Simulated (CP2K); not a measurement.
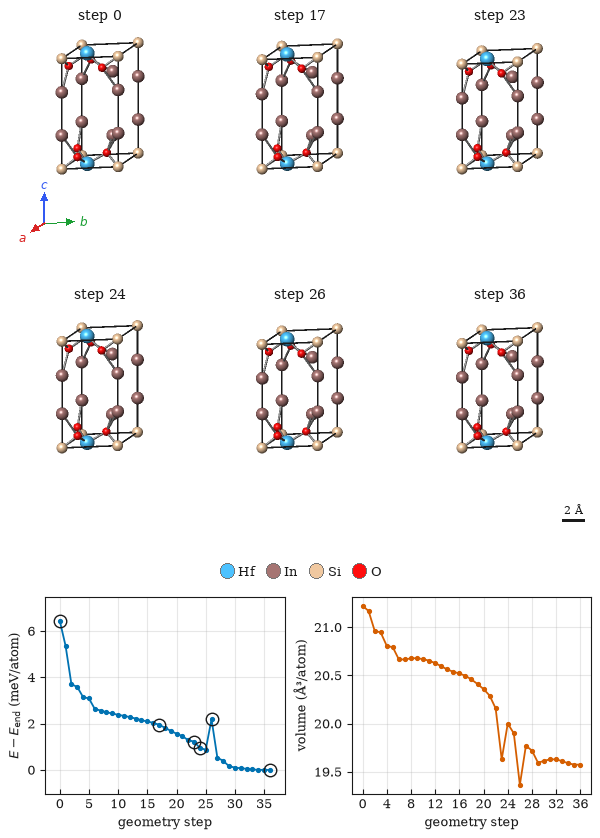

Frames of a relaxation of crystalline HfIn$_{4}$SiO$_{6}$ (a generated structure, set up in P312), marked on the history of the run. Style: ball-and-stick. Shown: the cell of the calculation, slightly off an axis.

The run lets cell and atoms move.

These are results of Kohn-Sham DFT of a periodic cell, PBE with D3(BJ), GTH-PBE with UZH-DZVP basis in CP2K 2026.2, not measurements. Settings: k-point mesh 5 × 5 × 2; occupations fermi-dirac; smearing width 0.05 eV; target pressure 0 GPa; optimiser BFGS; no spin polarisation.

Question: Describe the path.

Answer: The energy falls by 6.4 meV per atom in 36 geometry steps. The largest force component goes from 0.28 to 0.016 eV/Å. The largest moves relative to the cell, 0.20 Å, are those of In atoms. By element the largest moves are In 0.20 Å, O 0.06 Å, Si 0.01 Å. Hf stays in place. The volume changes by −7.8 %, with a 5.277 → 5.205 Å (−1.4 %), b 5.277 → 5.206 Å (−1.4 %), c 10.559 → 9.995 Å (−5.3 %), γ 120.0° → 119.9°. Some distances before and after: In–O 2.325 → 2.297 Å, In–O 2.621 → 2.649 Å, Hf–O 2.100 → 2.075 Å, In–O 2.621 → 2.628 Å. Within 0.06 Å the space group is P312 at the start and P312 at the end; at a tighter tolerance small leftover displacements or strains of the cell lower it. From step 0 to 17: In atoms move most (0.10 Å), volume −3.4 %, energy −4.5 meV per atom. From step 17 to 23: In atoms move most (0.11 Å), volume −4.2 %, energy −0.7 meV per atom. From step 23 to 24: In atoms move most (0.05 Å), volume +1.9 %, energy −0.3 meV per atom. From step 24 to 26: In atoms move most (0.08 Å), volume −3.2 %, energy +1.2 meV per atom. From step 26 to 36: In atoms move most (0.04 Å), volume +1.1 %, energy −2.2 meV per atom.

```
step  E − E(0), meV/atom  largest force component, eV/Å  pressure, GPa  volume, Å³/atom
   0                0.00                         0.2790          -1.54           21.224
   1               -1.09                         0.2080          -1.27           21.168
   2               -2.74                         0.1229          -0.29           20.964
   3               -2.86                         0.1007          -0.26           20.946
   4               -3.30                         0.1348           0.01           20.807
   5               -3.36                         0.1308           0.02           20.793
   6               -3.81                         0.0658          -0.01           20.666
   7               -3.88                         0.0685          -0.09           20.666
   8               -3.96                         0.0541          -0.21           20.677
   9               -4.01                         0.0571          -0.28           20.679
  10               -4.07                         0.0413          -0.32           20.670
  11               -4.11                         0.0494          -0.30           20.653
  13               -4.23                         0.0609          -0.14           20.596
  14               -4.30                         0.0750          -0.05           20.562
  15               -4.35                         0.0779          -0.01           20.538
  17               -4.50                         0.0718          -0.03           20.496
  18               -4.62                         0.0889          -0.07           20.458
  20               -4.88                         0.0656          -0.12           20.358
  21               -4.99                         0.0725          -0.10           20.291
  22               -5.16                         0.1023          -0.06           20.158
  24               -5.50                         0.1154          -0.04           20.000
  25               -5.57                         0.1194          -0.04           19.899
  26               -4.26                         0.3447           0.04           19.364
  28               -6.05                         0.0946          -0.03           19.720
  29               -6.29                         0.0817          -0.05           19.594
  31               -6.38                         0.0459          -0.07           19.630
  32               -6.40                         0.0429          -0.07           19.629
  33               -6.43                         0.0272          -0.04           19.611
  35               -6.45                         0.0160           0.01           19.574
  36               -6.45                         0.0160                          19.574
```

Cost: the PBE+D3(BJ) cell relaxation behind this (12 atoms in its input) took 15 min of wall time on 6 MPI ranks of Arm Neoverse V1. The command was `OMP_NUM_THREADS=1 mpirun -n 6 cp2k.psmp -i hfin4sio6_vcrelax.inp -o hfin4sio6_vcrelax.out`. The host was shared, so the time is rough.
